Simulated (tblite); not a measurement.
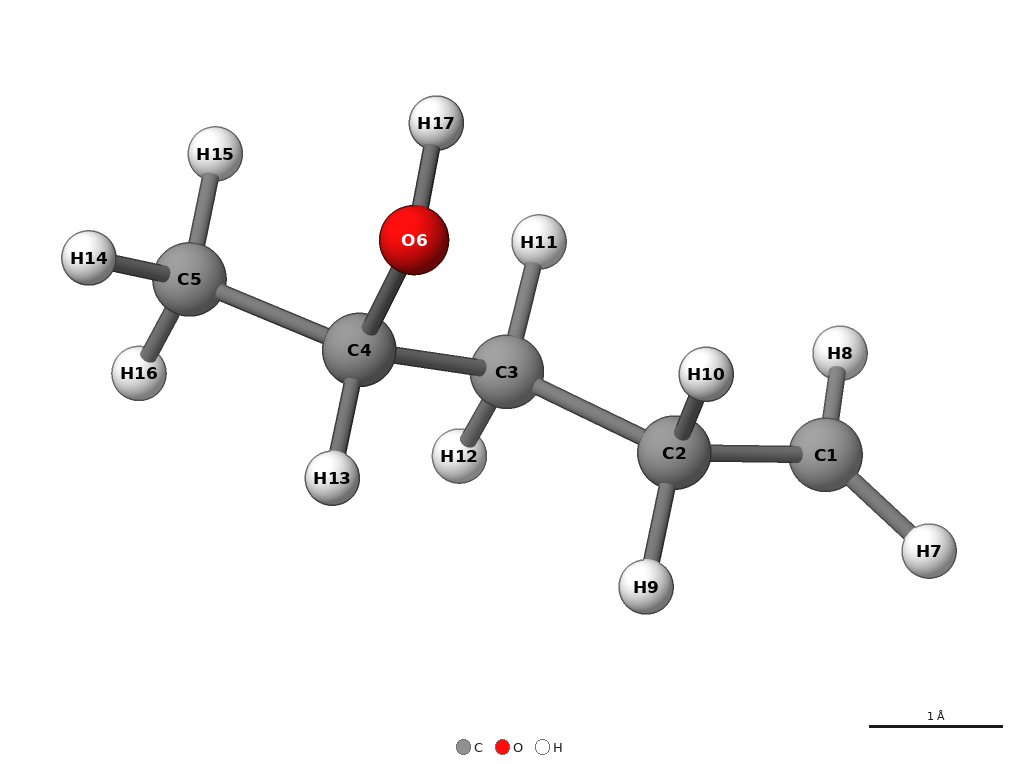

Numbered structure. State: neutral, doublet. The computed structure is the end point of a GFN2-xTB optimisation. A GFN2-xTB frequency run at this geometry shows a minimum.

Give the bond lengths.

| bond | length (Å) | order |
| --- | --- | --- |
| C1–C2 | 1.470 | single |
| C1–H7 | 1.072 | single |
| C1–H8 | 1.073 | single |
| C2–C3 | 1.532 | single |
| C2–H9 | 1.094 | single |
| C2–H10 | 1.104 | single |
| C3–C4 | 1.534 | single |
| C3–H11 | 1.094 | single |
| C3–H12 | 1.091 | single |
| C4–C5 | 1.529 | single |
| C4–O6 | 1.412 | single |
| C4–H13 | 1.096 | single |
| C5–H14 | 1.088 | single |
| C5–H15 | 1.089 | single |
| C5–H16 | 1.086 | single |
| O6–H17 | 0.965 | single |

Time and hardware: the GFN2-xTB harmonic vibrations run behind this (17 atoms in its input) took 0.33 s on one thread of Arm Neoverse V2, with a peak memory of 0.18 GiB. The host was shared with other jobs, which can slow a run.
